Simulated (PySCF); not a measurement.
**C2HF2S (charge −1): NMR shielding calculation**

The run: NMR shielding calculation of C2HF2S, charge −1. Method and program: GIAO CAM-B3LYP/Sadlej pVTZ NMR shielding, non-relativistic, gas phase (PySCF 2.14.0).

Some settings of this run were made unusual or wrong on purpose. The geometry comes from this level: GFN2-xTB, altered. Figures and captions count atoms from 1; the log counts them from 0 in places.

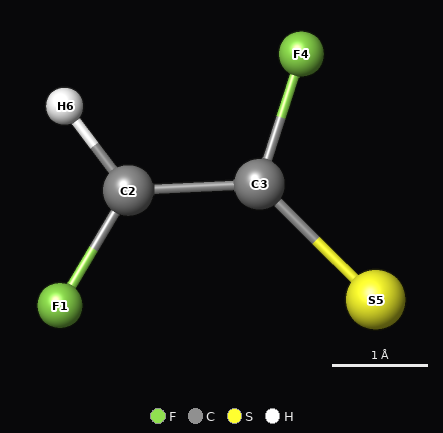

**Figure 1.** The structure as given in the input (ball-and-stick view, seen on its broad side; atoms are numbered from 1 in the order of the input). Bond lengths as drawn: C–C 1.38 Å, C–F 1.41 to 1.45 Å, C–H 1.11 Å and C–S 1.72 Å.

**The input**
```
{"job": {"kind": "nmr", "xc": "CAM-B3LYP", "basis": "Sadlej pVTZ", "pop": false, "scf": {"max_cycle": 96}}, "charge": -1, "multiplicity": 1}
F     -1.469698    -1.205594     0.036131
C     -0.736724     0.001295    -0.000687
C      0.646372     0.055748    -0.007122
F      1.103537     1.426165    -0.049822
S      1.857421    -1.171044     0.024476
H     -1.397692     0.895481    -0.025197
```

The first line tells a small driver script what to run in PySCF; the rest is the geometry in Å.

Command:
```bash
OMP_NUM_THREADS=1 python <driver script> task.json out
```

**The program's output**
```
final grid: 62744 points
cycle   1  E = -674.6084325447  dE =  3.352e-01  |g| = 7.063e-01  |ddm| = 5.183e+00
cycle   2  E = -674.5311059213  dE =  7.733e-02  |g| = 9.940e-01  |ddm| = 1.921e+00
cycle   3  E = -674.7218382579  dE = -1.907e-01  |g| = 6.039e-02  |ddm| = 1.082e+00
cycle   4  E = -674.7227195840  dE = -8.813e-04  |g| = 2.781e-02  |ddm| = 1.487e-01
cycle   5  E = -674.7229267376  dE = -2.072e-04  |g| = 7.445e-03  |ddm| = 6.805e-02
cycle   6  E = -674.7229398068  dE = -1.307e-05  |g| = 3.843e-03  |ddm| = 1.641e-02
cycle   7  E = -674.7229442023  dE = -4.396e-06  |g| = 7.767e-04  |ddm| = 6.593e-03
cycle   8  E = -674.7229444311  dE = -2.288e-07  |g| = 3.357e-04  |ddm| = 2.283e-03
cycle   9  E = -674.7229444644  dE = -3.328e-08  |g| = 1.112e-04  |ddm| = 5.750e-04
cycle  10  E = -674.7229444685  dE = -4.120e-09  |g| = 2.837e-05  |ddm| = 3.045e-04
cycle  11  E = -674.7229444687  dE = -1.974e-10  |g| = 1.517e-05  |ddm| = 6.051e-05
converged SCF energy = -674.7229444687

GIAO shielding tensors (ppm)
atom      isotropic    diamagn.    paramagn.     s11        s22        s33       span
  0 F      383.679     456.579     -72.900    349.120    354.219    447.698     98.578
  1 C       35.865     233.272    -197.407    -50.043     72.485     85.152    135.195
  2 C       -7.899     258.061    -265.960   -106.048     25.826     56.526    162.574
  3 F      262.855     467.176    -204.321    181.416    215.237    391.914    210.498
  4 S      505.209    1057.993    -552.784    363.768    524.651    627.209    263.441
  5 H       23.113      35.644     -12.531     18.510     22.946     27.882      9.371
```

**What the run reported**

- outcome: converged
- total energy: −674.722944 hartree
- HOMO: −1.99 eV
- LUMO: 3.47 eV
- isotropic shielding, F: 262.9 to 383.7 ppm
- isotropic shielding, C: −7.9 to 35.9 ppm
- isotropic shielding, S: 505.2 ppm
- isotropic shielding, H: 23.1 ppm
- hardware: 1 CPU thread, shared host
- wall time: 15 s
- peak memory: 0.57 GiB

Some settings of this run were drawn to be unusual or wrong. It converged; results that depend on the unusual settings are not reference values.

Hardware: one thread of Arm Neoverse V1. The machine was shared with other jobs.
